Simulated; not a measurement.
Abstraction of Cl: CBrCl3 + C4H9 → CBrCl2 + C4H9Cl

Gas-phase species: CBrCl3 (bromotrichloromethane) `ClC(Cl)(Cl)Br`, singlet; C4H9 (2-butyl radical) `C[CH]CC`, doublet; CBrCl2 `Cl[C](Cl)Br`, doublet; C4H9Cl (2-chlorobutane) `CCC(C)Cl`, singlet. A radical takes Cl: the energy is the difference in strength between two C–Cl bonds in different surroundings.

Shapes, held fixed at every level: PBE0-D4/def2-TZVP. Flexible molecules stand in one conformer, not always the lowest. Programs: an electronic-structure code. The zero-point and thermal change to 298 K, harmonic and unscaled (PBE0-D4/def2-TZVP), is +8.6 kJ/mol.

```tsv
level	kind	ΔH(298 K) (kJ/mol)	less CCSD(T)/def2-TZVPP	core time (sum over the molecules)
PBE-D4/def2-TZVPP	GGA	-71.9	+3.3	47 s
B3LYP-D4/def2-TZVPP	global hybrid	-74.1	+1.1	86 s
r2SCAN0-D4/def2-TZVPP	global hybrid	-76.2	-1.0	1.9 min
wB97M-V/def2-TZVPP	range-separated hybrid	-71.3	+3.9	3.4 min
wB97X-V/def2-TZVPP	range-separated hybrid	-77.8	-2.6	2.4 min
CCSD/def2-TZVPP	coupled cluster or CI	-76.3	-1.1	–
CCSD(T)/def2-TZVPP	coupled cluster or CI	-75.2	0.0	–
```

The highest level, CCSD(T)/def2-TZVPP, gives ΔH(298 K) = -75.2 kJ/mol; the levels span -77.8 to -71.3. The column of differences is taken from that level and isn't an error. No measured value is set beside it here. Open shells run unrestricted. Relativity is left out for Br. Outer-core shells of Br are correlated, in sets that cover them unevenly. Core time is wall time times threads, on shared x86 and Arm servers, and rough.

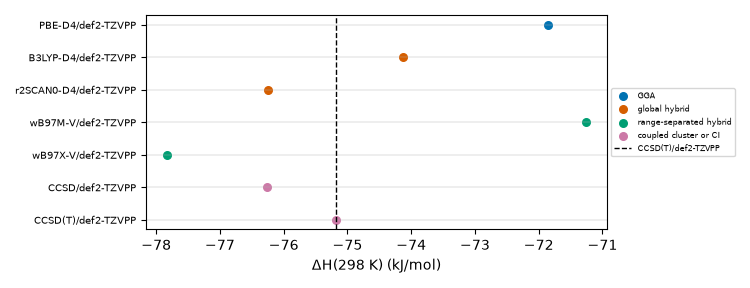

The values of the table, level by level.

Time and hardware: 28 timed runs behind this (inputs of 4 to 14 atoms) took 2.2 s to 24 min of wall time each (median 8.8 s), on 4 threads of Arm Neoverse V1 or Arm Neoverse V2. Of these: PBE-D4/def2-TZVPP single point (4 runs), 2.2 to 3.9 s each; CCSD(T)/def2-TZVPP single point (4 runs), 35 s to 24 min each. The times give a sense of scale, and aren't a controlled comparison. The hosts were shared with other jobs. The program was a development build.
